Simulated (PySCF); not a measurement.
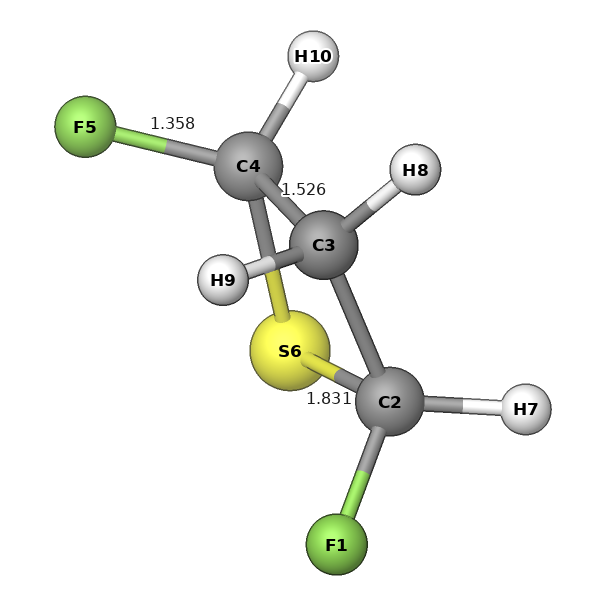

The numbers beside the sticks are distances in Å. Sticks don't show bond order. The computed structure is the end point of a PBE0-D3(BJ)/def2-SVP optimisation. No frequency run is at hand to confirm it as a minimum.

### Which of the marked bonds are single, double, triple or aromatic?

C2–S6 single; C3–C4 single; C4–F5 single.

### Write the SMILES.

F[C@@H]1C[C@H](F)S1

The PBE0-D3(BJ)/def2-SVP geometry optimisation behind this (10 atoms in its input) needed 39 s of wall time on one thread of AMD EPYC, with a peak memory of 0.46 GiB. The host was shared with other jobs.
